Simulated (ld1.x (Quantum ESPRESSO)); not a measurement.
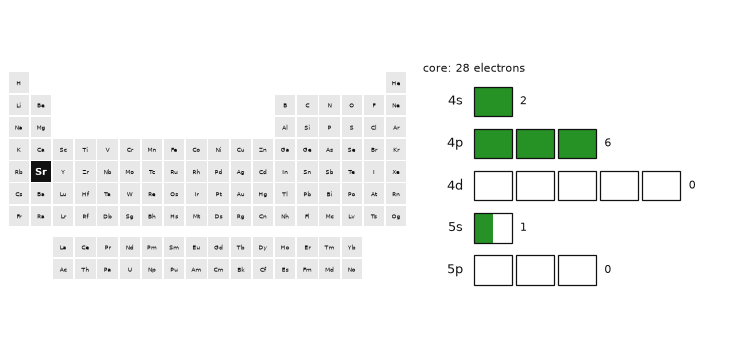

**Figure 1.** Left, the place of strontium in the periodic table; right, the valence shells of the reference configuration: a box for each of the 2l + 1 orbitals, shaded by the share of the shell that is filled, with the electron count at the right.

# Run report: Sr, pseudopotential generation

Strontium (Sr, Z = 38), core [Ar] 3d10, reference valence 4s2 4p6 4d0 5s1 5p0 (an ion of charge +1), valence charge 10. Level asked for: PAW potential, PBEsol, non-relativistic, made with ld1.x (Quantum ESPRESSO) 7.5.

Outcome:

- outcome: ended with an error
- hardware: 1 CPU thread, shared host

Diagnosis:

The generator stopped with the message “new_paw_hamiltonian: negative rho”. In words: the spherical valence density built from the smooth waves and the augmentation charge turned negative at some radius.

The input:
```
 &input
   title='Sr', zed=38., rel=0, dft='PBESOL', iswitch=3,
   config='[Kr] 4d0 5s1 5p0',
   nld=3, rlderiv=3.75, eminld=-5.0, emaxld=5.0, deld=0.02
 /
 &inputp
   pseudotype=3, lpaw=.true., tm=.true., lloc=-1, rcloc=3.30,
   nlcc=.false.,
   which_augfun='PSQ', rmatch_augfun_nc=.true.,
   file_pseudopw='Sr.UPF', file_wfcaegen='ae.wfc', file_wfcncgen='nc.wfc', file_beta='beta', file_chi='chi', file_wfcusgen='us.wfc'
 /
6
4S  1  0   2.00   0.00  1.90  2.20  0.0
5S  2  0   1.00   0.00  1.90  2.20  0.0
4P  2  1   6.00   0.00  2.20  2.75  0.0
5P  3  1   0.00   0.00  2.20  2.75  0.0
4D  3  2   0.00   0.00  3.10  3.45  0.0
4D  3  2   0.00   0.20  3.10  3.45  0.0
 &test
   configts(1)='4s2 4p6 4d0 5s1 5p0'
 /
```

Run as:
```bash
ld1.x < Sr.in > Sr.out
```

Output:
```
     Program LD1 v.7.5
     --------------------------- All-electron run ----------------------------

     Sr

     atomic number is 38.00
     dft =PBESOL   lsd =0 sic =0 latt =0  beta=0.20 tr2=1.0E-14
     Exchange-correlation= PBESOL
                           (   1   4  10   8   0   0   0)
     mesh =1221 r(mesh) = 100.72700 a.u. xmin = -7.00 dx = 0.01250
     1 Ry =  13.60569312 eV

     n l     nl                  e(Ry)          e(Ha)          e(eV)
     1 0     1S 1( 2.00)     -1147.1504      -573.5752    -15607.7761
     2 0     2S 1( 2.00)      -153.5490       -76.7745     -2089.1400
     2 1     2P 1( 6.00)      -139.9656       -69.9828     -1904.3288
     3 0     3S 1( 2.00)       -24.0492       -12.0246      -327.2065
     3 1     3P 1( 6.00)       -19.0795        -9.5398      -259.5903
     4 0     4S 1( 2.00)        -3.3681        -1.6841       -45.8256
     4 1     4P 1( 6.00)        -2.1422        -1.0711       -29.1464
     3 2     3D 1(10.00)       -10.0766        -5.0383      -137.0990
     4 2     4D 1( 0.00)        -0.5198        -0.2599        -7.0728
     5 0     5S 1( 1.00)        -0.6039        -0.3020        -8.2169
     5 1     5P 1( 0.00)        -0.3995        -0.1998        -5.4355

     final scf error:  6.5E-15 reached in  24 iterations

     Etot =   -6261.781533 Ry,   -3130.890767 Ha,  -85195.877946 eV

     Ekin =    6258.123527 Ry,    3129.061764 Ha,   85146.108238 eV
     Encl =  -14917.829214 Ry,   -7458.914607 Ha, -202967.406350 eV
     Eh   =    2600.496465 Ry,    1300.248232 Ha,   35381.556864 eV
     Exc  =    -202.572311 Ry,    -101.286155 Ha,   -2756.136697 eV

     normalization and overlap integrals

     s(1S/1S) =  1.000000  <r> =   0.0402  <r2> =    0.0022  r(max) =   0.0266
     s(2S/2S) =  1.000000  <r> =   0.1771  <r2> =    0.0369  r(max) =   0.1496
     s(2P/2P) =  1.000000  <r> =   0.1523  <r2> =    0.0283  r(max) =   0.1179
     s(3S/3S) =  1.000000  <r> =   0.5038  <r2> =    0.2912  r(max) =   0.4437
     s(3P/3P) =  1.000000  <r> =   0.5036  <r2> =    0.2959  r(max) =   0.4328
     s(4S/4S) =  1.000000  <r> =   1.3821  <r2> =    2.1703  r(max) =   1.2213
     s(4P/4P) =  1.000000  <r> =   1.5676  <r2> =    2.8279  r(max) =   1.3330
     s(3D/3D) =  1.000000  <r> =   0.4969  <r2> =    0.3007  r(max) =   0.3772
     s(4D/4D) =  1.000000  <r> =   2.7227  <r2> =    9.0718  r(max) =   1.9639
     s(5S/5S) =  1.000000  <r> =   3.9510  <r2> =   17.5792  r(max) =   3.4900
     s(5P/5P) =  1.000000  <r> =   4.8642  <r2> =   26.6713  r(max) =   4.2627

     ------------------------ End of All-electron run ------------------------

     --------------------- Generating PAW atomic setup --------------------

      Generating local potential from pseudized AE potential:
      Matching radius rcloc =   3.3000

      Local pseudo, rcloc= 3.279 Estimated cut-off energy=     2.13 Ry

      Computing core charge for PAW:

       r > 0.88 : true rho core
       r < 0.88 : rho core = a sin(br)/r    a=  16.10  b=   3.07

      Integrated core pseudo-charge :   5.92
      Wfc-us  4S rcutus= 2.198  Estimated cut-off energy=    11.26 Ry
      Wfc-us  5S rcutus= 2.198  Estimated cut-off energy=    22.81 Ry
      Wfc-us  4P rcutus= 2.752  Estimated cut-off energy=    11.39 Ry
      Wfc-us  5P rcutus= 2.752  Estimated cut-off energy=    21.52 Ry
      Wfc-us  4D rcutus= 3.447  Estimated cut-off energy=     9.74 Ry
      Wfc-us  4D rcutus= 3.447  Estimated cut-off energy=    17.46 Ry

     Required augmentation: PSQ   radius:    3.450000

     Q pseudized with Bessel functions
     Expected ecutrho=     102.3710 due to l1=  0   l2=  2

 %%%%%%%%%%%%%%%%%%%%%%%%%%%%%%%%%%%%%%%%%%%%%%%%%%%%%%%%%%%%%%%%%%%%%%%%%%%%%%
     Error in routine new_paw_hamiltonian (1):
     negative rho
 %%%%%%%%%%%%%%%%%%%%%%%%%%%%%%%%%%%%%%%%%%%%%%%%%%%%%%%%%%%%%%%%%%%%%%%%%%%%%%

     stopping ...
```

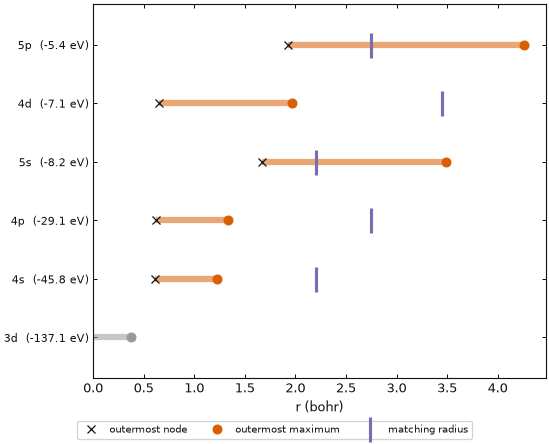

**Figure 2.** Outer shells of the all-electron reference atom: each bar runs from the outermost node (or the nucleus) to the outermost maximum of u(r); the tick is the radius chosen for the pseudo-wave. Shells without a tick have no pseudo-wave of their own. Levels, nodes and maxima are from ld1.x, non-relativistic.

- Radii against the shells: 4s: 2.20 bohr, outside the maximum; 4p: 2.75 bohr, outside the maximum; 5s: 2.20 bohr, between node and maximum; 4d: 3.45 bohr, outside the maximum; 5p: 2.75 bohr, between node and maximum.

Cost: the calculation behind this lasted 0.13 s of wall time on one thread (processor not recorded).
